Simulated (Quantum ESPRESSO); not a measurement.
**Strain and the band edges of Na3SF (invented, antiperovskite type)**

What does a small strain do to the gap and valleys of Na3SF (invented, antiperovskite type)? The cell was relaxed beforehand at this level; its volume lies 27.3 % under that of the starting entry.

Calculated with Quantum ESPRESSO 7.5; DFT PBEsol, scalar-relativistic, plane waves, GBRV ultrasoft pseudopotentials.

### Step 1. The structure

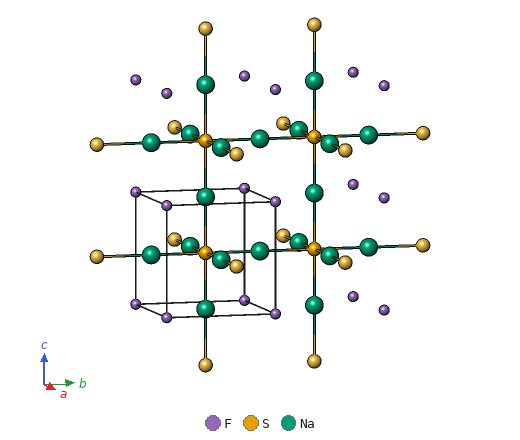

The cell as given, slightly off an axis (fluorine purple, sulfur orange, sodium teal). 1×2×2 cells are drawn. Some periodic images of atoms are drawn too.

### Step 2. Ground state

The self-consistent density of the unstrained cell, on which its band runs build.

scf.in reads:

```
&control
   calculation = 'scf'
   prefix = 'x'
   outdir = './tmp'
   pseudo_dir = './pseudo'
   tprnfor = .true.
   tstress = .true.
/
&system
   ibrav = 0
   nat = 5
   ntyp = 3
   ecutwfc = 45.0
   ecutrho = 270.0
   occupations = 'fixed'
   nbnd = 22
/
&electrons
   conv_thr = 1.0d-12
   mixing_beta = 0.7
   electron_maxstep = 100
/
ATOMIC_SPECIES
 F      18.9984  F.upf
 S      32.0600  S.upf
 Na     22.9898  Na.upf
CELL_PARAMETERS angstrom
     5.143499775    0.000000000    0.000000000
     0.000000000    5.143499775    0.000000000
     0.000000000    0.000000000    5.143499775
ATOMIC_POSITIONS crystal
 F      0.000000000   0.000000000   0.000000000
 S      0.500000000   0.500000000   0.500000000
 Na     0.500000000   0.500000000   0.000000000
 Na     0.500000000   0.000000000   0.500000000
 Na     0.000000000   0.500000000   0.500000000
K_POINTS automatic
 4 4 4 0 0 0
```

On the command line:

```bash
$ OMP_NUM_THREADS=1 mpirun -n 4 pw.x -nk 4 -in scf.in > scf.out
```

Log:

```text
Program PWSCF v.7.5

     This program is part of the open-source Quantum ESPRESSO suite
     for quantum simulation of materials; please cite
         "P. Giannozzi et al., J. Phys.:Condens. Matter 21 395502 (2009);
         "P. Giannozzi et al., J. Phys.:Condens. Matter 29 465901 (2017);
         "P. Giannozzi et al., J. Chem. Phys. 152 154105 (2020);
     in publications or presentations arising from this work. More details at

     Message from routine setup:
[...]
Total force =     0.000000     Total SCF correction =     0.000000

     Computing stress (Cartesian axis) and pressure

          total   stress  (Ry/bohr**3)                   (kbar)     P=       -0.26
[...]
0.00000000  -0.00000180   0.00000000            0.00       -0.26        0.00
   0.00000000   0.00000000  -0.00000180            0.00        0.00       -0.26

     Writing all to output data dir ./tmp/x.save/ :
     XML data file, charge density, pseudopotentials, collected wavefunctions

   JOB DONE.
[key lines of the parts left out:]
!    total energy              =    -358.32085072 Ry
convergence has been achieved in  16 iterations
```

Elapsed: 12 s, on 4 MPI ranks of Arm Neoverse V2, shared host; peak memory 0.16 GiB; 48 s of CPU time.

A gap read on the k-mesh alone can miss the band edges.

Numbers from this step:

```
free energy                  : -4875.2035 eV
energy per atom              : -975.0407 eV
volume per atom              : 27.21 Å³
pressure                     : -0.02600 GPa
gap on the ground-state mesh : 2.637 eV
```

At this level the gap is 2.64 eV on the k-mesh of the self-consistent run, which can miss the band edges.

### Step 3. Curvature at the band edges

The curvature is taken from levels at small steps around each extremum, in 13 directions and at two step lengths.

bands.in reads:

```
&control
  verbosity = 'high'
   calculation = 'bands'
   prefix = 'x'
   outdir = './tmp'
   pseudo_dir = './pseudo'
/
&system
  nbnd = 31
   ibrav = 0
   nat = 5
   ntyp = 3
   ecutwfc = 45.0
   ecutrho = 270.0
   occupations = 'fixed'
/
&electrons
  diago_full_acc = .true.
  diago_thr_init = 1.0d-9
   conv_thr = 1.0d-12
   mixing_beta = 0.7
   electron_maxstep = 100
/
ATOMIC_SPECIES
 F      18.9984  F.upf
 S      32.0600  S.upf
 Na     22.9898  Na.upf
CELL_PARAMETERS angstrom
     5.143499775    0.000000000    0.000000000
     0.000000000    5.143499775    0.000000000
     0.000000000    0.000000000    5.143499775
ATOMIC_POSITIONS crystal
 F      0.000000000   0.000000000   0.000000000
 S      0.500000000   0.500000000   0.500000000
 Na     0.500000000   0.500000000   0.000000000
 Na     0.500000000   0.000000000   0.500000000
 Na     0.000000000   0.500000000   0.500000000
K_POINTS crystal
 106
   0.000000000  0.000000000  0.000000000 1
   0.006548907  0.000000000  0.000000000 1
   0.000000000  0.006548907  0.000000000 1
   0.000000000  0.000000000  0.006548907 1
   0.004630777  0.004630777  0.000000000 1
   0.004630777 -0.004630777  0.000000000 1
   0.004630777  0.000000000  0.004630777 1
   0.004630777  0.000000000 -0.004630777 1
      [... 98 more points cut here ...]
```

On the command line:

```bash
$ OMP_NUM_THREADS=1 mpirun -n 4 pw.x -nk 4 -in bands.in > bands.out
```

Log:

```text
[banner, memory and clock lines left out]
Program PWSCF v.7.5

     Atomic positions and unit cell read from directory:
     ./tmp/x.save/

     Message from routine setup:
     using ibrav=0 with symmetry is DISCOURAGED, use correct ibrav instead

     G-vector sticks info

     bravais-lattice index     =            0
     lattice parameter (alat)  =       9.7198  a.u.
     unit-cell volume          =     918.2750 (a.u.)^3
     number of atoms/cell      =            5
     number of atomic types    =            3
     number of electrons       =        40.00
[...]
8.4254   8.4436   8.4709   8.4890   8.4890  10.9879  10.9979

          k = 0.0000 0.0000 0.0065 (  4697 PWs)   bands (ev):

[...]
8.4254   8.4436   8.4709   8.4890   8.4890  10.9879  10.9979

     [... levels at further points cut ...]
          k = 0.0142-0.0142-0.0142 (  4701 PWs)   bands (ev):

[...]
-22.5172 -22.4532 -22.4530 -22.4530 -18.8319 -10.3186  -0.8726  -0.8726
    -0.8705  -0.4136  -0.4098  -0.4098   2.2358   5.8448   5.8448   8.3313
     8.3912   8.3912   8.5205   8.5205   8.5783  10.9497  10.9497

     XML data file, pseudopotentials, collected wavefunctions
```

The job ended after 48 s (4 MPI ranks; peak memory 0.11 GiB; 3.2 min of CPU time).

Numbers from this step:

| Property | Result |
| --- | --- |
| gap | 2.637 eV |
| least direct gap at the extrema | 2.637 eV |

Principal masses from central differences at 0.008 and 0.03 1/Å; none where several bands meet, where no mass tensor could be fitted or where the gap at the point is too small for a parabola; 0.04 and 0.08 1/Å away from Γ, extrapolated to zero step, since the plane-wave count jumps with k. Band extrema:

| band | point | k1 | k2 | k3 | valleys in the zone | degeneracy | E - E_VBM (eV) | direct gap there (eV) | m1 (m_e) | m2 (m_e) | m3 (m_e) | DOS mass of one valley (m_e) | conductivity mass (m_e) | non-parabolicity (1/eV) |
| --- | --- | --- | --- | --- | --- | --- | --- | --- | --- | --- | --- | --- | --- | --- |
| conduction | Γ | 0 | 0 | 0 | 1 | 1 | 2.637 | 2.637 | 0.443 | 0.443 | 0.443 | 0.443 | 0.443 | - |
| valence | Γ | 0 | 0 | 0 | 1 | 3 | 0 | 2.637 | - | - | - | - | - | - |

The refined gap is 2.637 eV, within a few meV of the value on the ground-state mesh. The valence top is threefold here, which spin–orbit coupling would split.

### Step 4. Ground state of the strained cell: uniform, +1 %

Uniform scaling of the cell gives the volume potentials and the stiffness against it.

The cell differs from the one that the last finished run ended in (a 5.143 → 5.195 Å, b 5.143 → 5.195 Å, c 5.143 → 5.195 Å).

Edit scf.in of step 2 so:

```diff
@@ -18,3 +18,3 @@
 &electrons
-   conv_thr = 1.0d-12
+   conv_thr = 1.0d-10
    mixing_beta = 0.7
@@ -27,5 +27,5 @@
 CELL_PARAMETERS angstrom
-     5.143499775    0.000000000    0.000000000
-     0.000000000    5.143499775    0.000000000
-     0.000000000    0.000000000    5.143499775
+     5.194934773    0.000000000    0.000000000
+     0.000000000    5.194934773    0.000000000
+     0.000000000    0.000000000    5.194934773
 ATOMIC_POSITIONS crystal
```

On the command line:

```bash
$ OMP_NUM_THREADS=1 mpirun -n 4 pw.x -nk 4 -in scf.in > scf.out
```

Log:

```text
[banner, memory and clock lines left out]
Program PWSCF v.7.5

     Message from routine setup:
     using ibrav=0 with symmetry is DISCOURAGED, use correct ibrav instead

     G-vector sticks info

     bravais-lattice index     =            0
     lattice parameter (alat)  =       9.8170  a.u.
     unit-cell volume          =     946.0997 (a.u.)^3
     number of atoms/cell      =            5
     number of atomic types    =            3
     number of electrons       =        40.00
[...]
atom    5 type  3   force =     0.00000000    0.00000000    0.00000000

     Total force =     0.000000     Total SCF correction =     0.000000

     Computing stress (Cartesian axis) and pressure

          total   stress  (Ry/bohr**3)                   (kbar)     P=       -5.86
[...]
0.00000000  -0.00003981   0.00000000            0.00       -5.86        0.00
   0.00000000   0.00000000  -0.00003981            0.00        0.00       -5.86

     XML data file, charge density, pseudopotentials, collected wavefunctions
[key lines of the parts left out:]
!    total energy              =    -358.32031366 Ry
convergence has been achieved in  13 iterations
```

Run time: 10 s. Hardware: 4 MPI ranks; peak memory 0.17 GiB; 40 s of CPU time.

The run ends at a pressure of -0.59 GPa.

### Step 5. Strained cell: uniform, +1 %

The levels at the band extrema in this cell.

bands.in reads:

```
&control
  verbosity = 'high'
   calculation = 'bands'
   prefix = 'x'
   outdir = './tmp'
   pseudo_dir = './pseudo'
/
&system
  nbnd = 29
   ibrav = 0
   nat = 5
   ntyp = 3
   ecutwfc = 45.0
   ecutrho = 270.0
   occupations = 'fixed'
/
&electrons
  diago_full_acc = .true.
  diago_thr_init = 1.0d-9
   conv_thr = 1.0d-10
   mixing_beta = 0.7
   electron_maxstep = 100
/
ATOMIC_SPECIES
 F      18.9984  F.upf
 S      32.0600  S.upf
 Na     22.9898  Na.upf
CELL_PARAMETERS angstrom
     5.194934773    0.000000000    0.000000000
     0.000000000    5.194934773    0.000000000
     0.000000000    0.000000000    5.194934773
ATOMIC_POSITIONS crystal
 F      0.000000000   0.000000000   0.000000000
 S      0.500000000   0.500000000   0.500000000
 Na     0.500000000   0.500000000   0.000000000
 Na     0.500000000   0.000000000   0.500000000
 Na     0.000000000   0.500000000   0.500000000
K_POINTS crystal
 2
   0.000000000  0.000000000  0.000000000 1
   0.000000000  0.000000000  0.000000000 1
```

On the command line:

```bash
$ OMP_NUM_THREADS=1 mpirun -n 4 pw.x -nk 4 -in bands.in > bands.out
```

Log:

```text
[banner, memory and clock lines left out]
Program PWSCF v.7.5

     Atomic positions and unit cell read from directory:
     ./tmp/x.save/

     Message from routine setup:
     using ibrav=0 with symmetry is DISCOURAGED, use correct ibrav instead

     Message from routine divide_et_impera:
     suboptimal parallelization: some nodes have no k-points

     G-vector sticks info

     bravais-lattice index     =            0
     lattice parameter (alat)  =       9.8170  a.u.
     unit-cell volume          =     946.0997 (a.u.)^3
     number of atoms/cell      =            5
[...]
-50.5996 -50.5970 -50.5970 -22.7202 -22.7202 -22.7202 -22.7119 -22.7119
   -22.7119 -22.6432 -22.6432 -22.6432 -18.9092 -10.4194  -0.9693  -0.9693
    -0.9693  -0.5193  -0.5193  -0.5193   2.0628   5.6345   5.6345   8.1943
     8.1943   8.1943   8.2595   8.2595   8.2595

          k = 0.0000 0.0000 0.0000 (  4801 PWs)   bands (ev):

   -50.5996 -50.5970 -50.5970 -22.7202 -22.7202 -22.7202 -22.7119 -22.7119
   -22.7119 -22.6432 -22.6432 -22.6432 -18.9092 -10.4194  -0.9693  -0.9693
    -0.9693  -0.5193  -0.5193  -0.5193   2.0628   5.6345   5.6345   8.1943
     8.1943   8.1943   8.2595   8.2595   8.2595

     XML data file, pseudopotentials, collected wavefunctions
```

The job ended after 2.2 s (4 MPI ranks; peak memory 0.15 GiB; 8.5 s of CPU time).

From the highest filled level of the list; bands 1 to 20 are filled. Levels at the listed points:

| k1 | k2 | k3 | band 18 (eV) | band 19 (eV) | band 20 (eV) | band 21 (eV) | band 22 (eV) | band 23 (eV) |
| --- | --- | --- | --- | --- | --- | --- | --- | --- |
| 0 | 0 | 0 | 0 | 0 | 0 | 2.582 | 6.154 | 6.154 |
| 0 | 0 | 0 | 0 | 0 | 0 | 2.582 | 6.154 | 6.154 |

### Step 6. Ground state of the strained cell: uniform, -1 %

The same strain reversed: the difference of the two runs gives the linear term.

The cell differs from the one that the last finished run ended in (a 5.195 → 5.092 Å, b 5.195 → 5.092 Å, c 5.195 → 5.092 Å).

Edit scf.in of step 4 so:

```diff
@@ -27,5 +27,5 @@
 CELL_PARAMETERS angstrom
-     5.194934773    0.000000000    0.000000000
-     0.000000000    5.194934773    0.000000000
-     0.000000000    0.000000000    5.194934773
+     5.092064777    0.000000000    0.000000000
+     0.000000000    5.092064777    0.000000000
+     0.000000000    0.000000000    5.092064777
 ATOMIC_POSITIONS crystal
```

On the command line:

```bash
$ OMP_NUM_THREADS=1 mpirun -n 4 pw.x -nk 4 -in scf.in > scf.out
```

Log:

```text
[banner, memory and clock lines left out]
Program PWSCF v.7.5

     Message from routine setup:
     using ibrav=0 with symmetry is DISCOURAGED, use correct ibrav instead

     G-vector sticks info

     bravais-lattice index     =            0
     lattice parameter (alat)  =       9.6226  a.u.
     unit-cell volume          =     891.0013 (a.u.)^3
     number of atoms/cell      =            5
     number of atomic types    =            3
     number of electrons       =        40.00
[...]
atom    5 type  3   force =     0.00000000    0.00000000    0.00000000

     Total force =     0.000000     Total SCF correction =     0.000000

     Computing stress (Cartesian axis) and pressure

          total   stress  (Ry/bohr**3)                   (kbar)     P=        6.15
[...]
0.00000000   0.00004181   0.00000000            0.00        6.15        0.00
   0.00000000   0.00000000   0.00004181            0.00        0.00        6.15

     XML data file, charge density, pseudopotentials, collected wavefunctions
[key lines of the parts left out:]
!    total energy              =    -358.32025828 Ry
convergence has been achieved in  12 iterations
```

Run time: 9.7 s. Hardware: 4 MPI ranks; peak memory 0.16 GiB.

The run ends at a pressure of 0.61 GPa.

### Step 7. Strained cell: uniform, -1 %

Edit bands.in of step 5 so:

```diff
@@ -28,5 +28,5 @@
 CELL_PARAMETERS angstrom
-     5.194934773    0.000000000    0.000000000
-     0.000000000    5.194934773    0.000000000
-     0.000000000    0.000000000    5.194934773
+     5.092064777    0.000000000    0.000000000
+     0.000000000    5.092064777    0.000000000
+     0.000000000    0.000000000    5.092064777
 ATOMIC_POSITIONS crystal
```

On the command line:

```bash
$ OMP_NUM_THREADS=1 mpirun -n 4 pw.x -nk 4 -in bands.in > bands.out
```

Log:

```text
[banner, memory and clock lines left out]
Program PWSCF v.7.5

     Atomic positions and unit cell read from directory:
     ./tmp/x.save/

     Message from routine setup:
     using ibrav=0 with symmetry is DISCOURAGED, use correct ibrav instead

     Message from routine divide_et_impera:
     suboptimal parallelization: some nodes have no k-points

     G-vector sticks info

     bravais-lattice index     =            0
     lattice parameter (alat)  =       9.6226  a.u.
     unit-cell volume          =     891.0013 (a.u.)^3
     number of atoms/cell      =            5
[...]
-50.2048 -50.2012 -50.2012 -22.3294 -22.3294 -22.3294 -22.3170 -22.3170
   -22.3170 -22.2578 -22.2578 -22.2578 -18.7502 -10.2131  -0.7714  -0.7714
    -0.7714  -0.2895  -0.2895  -0.2895   2.4007   6.0586   6.0586   8.6336
     8.6336   8.6336   8.7591   8.7591   8.7591

          k = 0.0000 0.0000 0.0000 (  4553 PWs)   bands (ev):

   -50.2048 -50.2012 -50.2012 -22.3294 -22.3294 -22.3294 -22.3170 -22.3170
   -22.3170 -22.2578 -22.2578 -22.2578 -18.7502 -10.2131  -0.7714  -0.7714
    -0.7714  -0.2895  -0.2895  -0.2895   2.4007   6.0586   6.0586   8.6336
     8.6336   8.6336   8.7591   8.7591   8.7591

     XML data file, pseudopotentials, collected wavefunctions
```

Wall time 2.1 s (4 MPI ranks); peak memory 0.15 GiB; 8.3 s of CPU time.

From the highest filled level of the list; bands 1 to 20 are filled. Levels at the listed points:

| k1 | k2 | k3 | band 18 (eV) | band 19 (eV) | band 20 (eV) | band 21 (eV) | band 22 (eV) | band 23 (eV) |
| --- | --- | --- | --- | --- | --- | --- | --- | --- |
| 0 | 0 | 0 | 0 | 0 | 0 | 2.69 | 6.348 | 6.348 |
| 0 | 0 | 0 | 0 | 0 | 0 | 2.69 | 6.348 | 6.348 |

### Step 8. Ground state of the strained cell: along z, +1 %

A stretch along z lowers the symmetry: it can split degenerate edges and shift valleys on the z axis against those on x and y.

The cell differs from the one that the last finished run ended in (a 5.092 → 5.143 Å, b 5.092 → 5.143 Å, c 5.092 → 5.195 Å).

Edit scf.in of step 6 so:

```diff
@@ -27,5 +27,5 @@
 CELL_PARAMETERS angstrom
-     5.092064777    0.000000000    0.000000000
-     0.000000000    5.092064777    0.000000000
-     0.000000000    0.000000000    5.092064777
+     5.143499775    0.000000000    0.000000000
+     0.000000000    5.143499775    0.000000000
+     0.000000000    0.000000000    5.194934773
 ATOMIC_POSITIONS crystal
```

On the command line:

```bash
$ OMP_NUM_THREADS=1 mpirun -n 4 pw.x -nk 4 -in scf.in > scf.out
```

Log:

```text
[banner, memory and clock lines left out]
Program PWSCF v.7.5

     Message from routine setup:
     using ibrav=0 with symmetry is DISCOURAGED, use correct ibrav instead

     G-vector sticks info

     bravais-lattice index     =            0
     lattice parameter (alat)  =       9.7198  a.u.
     unit-cell volume          =     927.4578 (a.u.)^3
     number of atoms/cell      =            5
     number of atomic types    =            3
     number of electrons       =        40.00
[...]
atom    5 type  3   force =     0.00000000    0.00000000    0.00000000

     Total force =     0.000000     Total SCF correction =     0.000000

     Computing stress (Cartesian axis) and pressure

          total   stress  (Ry/bohr**3)                   (kbar)     P=       -2.16
[...]
0.00000000  -0.00000360   0.00000000            0.00       -0.53        0.00
   0.00000000   0.00000000  -0.00003690            0.00        0.00       -5.43

     XML data file, charge density, pseudopotentials, collected wavefunctions
[key lines of the parts left out:]
!    total energy              =    -358.32068666 Ry
convergence has been achieved in  13 iterations
```

Run time: 14 s. Hardware: 4 MPI ranks; peak memory 0.17 GiB; 55 s of CPU time.

The run ends at a pressure of -0.22 GPa.

### Step 9. Strained cell: along z, +1 %

Edit bands.in of step 7 so:

```diff
@@ -28,5 +28,5 @@
 CELL_PARAMETERS angstrom
-     5.092064777    0.000000000    0.000000000
-     0.000000000    5.092064777    0.000000000
-     0.000000000    0.000000000    5.092064777
+     5.143499775    0.000000000    0.000000000
+     0.000000000    5.143499775    0.000000000
+     0.000000000    0.000000000    5.194934773
 ATOMIC_POSITIONS crystal
```

On the command line:

```bash
$ OMP_NUM_THREADS=1 mpirun -n 4 pw.x -nk 4 -in bands.in > bands.out
```

Log:

```text
[banner, memory and clock lines left out]
Program PWSCF v.7.5

     Atomic positions and unit cell read from directory:
     ./tmp/x.save/

     Message from routine setup:
     using ibrav=0 with symmetry is DISCOURAGED, use correct ibrav instead

     Message from routine divide_et_impera:
     suboptimal parallelization: some nodes have no k-points

     G-vector sticks info

     bravais-lattice index     =            0
     lattice parameter (alat)  =       9.7198  a.u.
     unit-cell volume          =     927.4578 (a.u.)^3
     number of atoms/cell      =            5
[...]
-50.4942 -50.4562 -50.4542 -22.6116 -22.6116 -22.5826 -22.5753 -22.5753
   -22.5693 -22.5368 -22.5056 -22.5056 -18.8579 -10.3532  -0.9161  -0.8984
    -0.8984  -0.4479  -0.4462  -0.4462   2.1722   5.7290   5.8177   8.3272
     8.3684   8.3684   8.4037   8.4037   8.4088

          k = 0.0000 0.0000 0.0000 (  4721 PWs)   bands (ev):

   -50.4942 -50.4562 -50.4542 -22.6116 -22.6116 -22.5826 -22.5753 -22.5753
   -22.5693 -22.5368 -22.5056 -22.5056 -18.8579 -10.3532  -0.9161  -0.8984
    -0.8984  -0.4479  -0.4462  -0.4462   2.1722   5.7290   5.8177   8.3272
     8.3684   8.3684   8.4037   8.4037   8.4088

     XML data file, pseudopotentials, collected wavefunctions
```

Wall time 2.2 s (4 MPI ranks); peak memory 0.15 GiB; 8.4 s of CPU time.

From the highest filled level of the list; bands 1 to 20 are filled. Levels at the listed points:

| k1 | k2 | k3 | band 18 (eV) | band 19 (eV) | band 20 (eV) | band 21 (eV) | band 22 (eV) | band 23 (eV) |
| --- | --- | --- | --- | --- | --- | --- | --- | --- |
| 0 | 0 | 0 | -0.0016 | 0 | 0 | 2.619 | 6.175 | 6.264 |
| 0 | 0 | 0 | -0.0016 | 0 | 0 | 2.619 | 6.175 | 6.264 |

[end of part 1 of 2]

[Launcher and loader lines and one remark on files are left out of these logs.]

[Logs are printed without paths, hosts, clocks, repeated set-up lines and the standing remarks that a program may print on its own settings, such as how far it seeks lower states.]

[Hosts, paths, dates, database ids (printed as entryN), source tags and the programs' standing remarks are cut or masked in the printed files.]
